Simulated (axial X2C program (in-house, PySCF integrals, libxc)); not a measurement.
## Relativistic diatomic calculation, with input and output: ReCl⁻

System: ReCl⁻, single determinant with M_S = 5/2 and |Λ| = 0.
Method: PBE0, spin-free X2C-1e, Re dyall-acv3z, Cl dyall-av3z (cores contracted) (axial X2C program (in-house, PySCF integrals, libxc)).

## Results in brief

- outcome: converged
- bond length rₑ: 2.433 Å
- ωₑ: 235.7 cm⁻¹
- energy at the minimum: −17155.15481 hartree
- depth below the fragments: 1.43 eV
- largest ⟨S²⟩ along the curve: 8.79
- hardware: 1 thread of Arm Neoverse V1, 24 GiB of memory available, shared host
- wall time: 4.8 s

## Remarks

Caveats: 5 of the 10 points asked for were kept.

## The input
```
{"zs": [75, 17], "q": -1, "bas": ["dyall-acv3z", "dyall-av3z"], "levels": ["PBE0", "HF", "M06"], "cc": true, "r0": 2.3, "thr": -2.0, "nmax": 90, "npts": 10, "nst": 2, "ntry": 6}
```

The line is the task of a batch: nuclear charges, charge, bases, the levels to run, a first guess of the distance and further settings. This report covers PBE0 without spin-orbit coupling. The log is that of the reference distance 2.442 Å, started from orbitals converged before.

The run was one of a batch that the task file lists, launched with:
```bash
python <driver script> task.json out
```

## The program's output
```
spin-free X2C-1e  PBE0
basis functions 256  fitting functions 1241  grid points 5079
iter        total energy     max residual
   1     -17155.154797823     4.29e-06
   2     -17155.154797825     5.56e-06
converged
one-electron -24108.68321357  Coulomb 7042.24146365  exact exchange -89.81142609  xc functional -275.19193464  nuclear repulsion 276.29031283
```

## The points of the curve

```csv
R (Å),E (hartree),"dipole (D; origin at the first atom, positive when the second is positive)",highest filled (eV),lowest empty (eV)
2.296,−17155.152163,−1.94,0.00,1.99
2.369,−17155.154296,−2.59,−0.03,1.98
2.442,−17155.154798,−3.24,−0.06,1.98
2.527,−17155.153965,−3.99,−0.12,1.98
2.613,−17155.152148,−4.73,−0.19,1.98
```

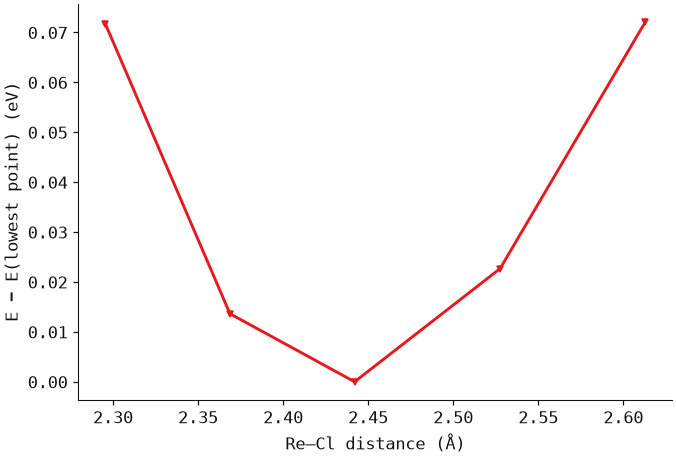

Fig. 1: Energy at 5 bond lengths, for one set of occupations held fixed; the line joins the points. A polynomial of degree 3 through 5 points gives rₑ = 2.433 Å, ωₑ = 235.7 cm⁻¹ and Bₑ = 0.09666 cm⁻¹. The minimum lies 1.43 eV below Re + Cl⁻, each computed as one determinant at the same level.

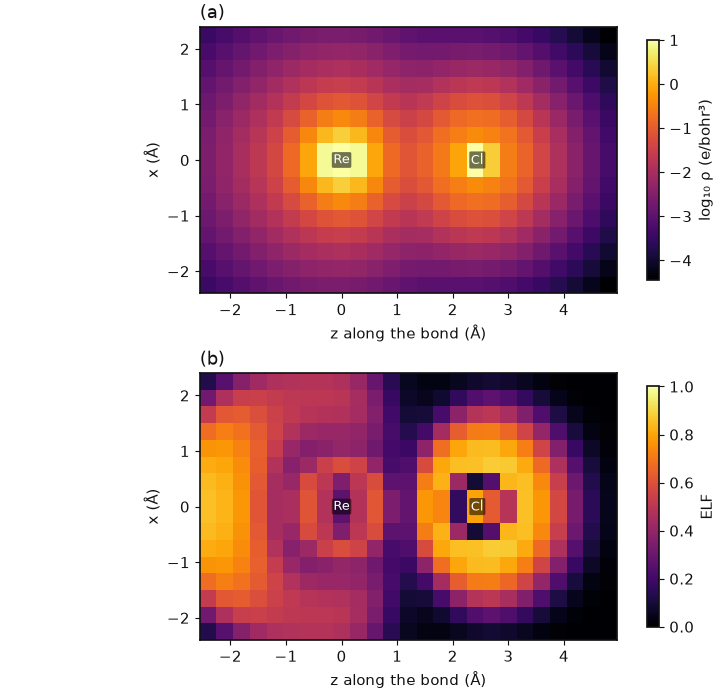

Fig. 2: (a) electron density on a logarithmic scale; (b) electron localisation function, in a plane that holds the axis, at 2.44 Å, on points 0.3 Å apart (one half computed, the other mirrored); the structure near the nuclei is finer than these points.

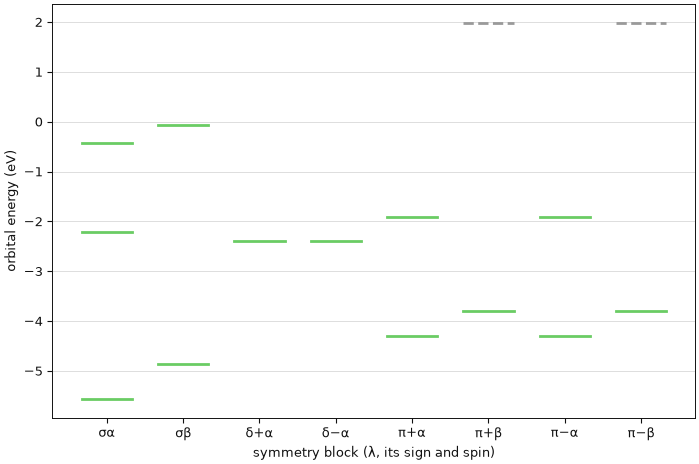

Fig. 3: Orbital energies near the frontier at 2.44 Å, filled (solid) and empty (dashed); a label such as π−α means λ = −1 and α spin. The highest filled orbital (σβ; 64 % Re s, 21 % Re d) lies at −0.06 eV, the lowest empty one (π−β; 100 % Re p) at 1.98 eV.
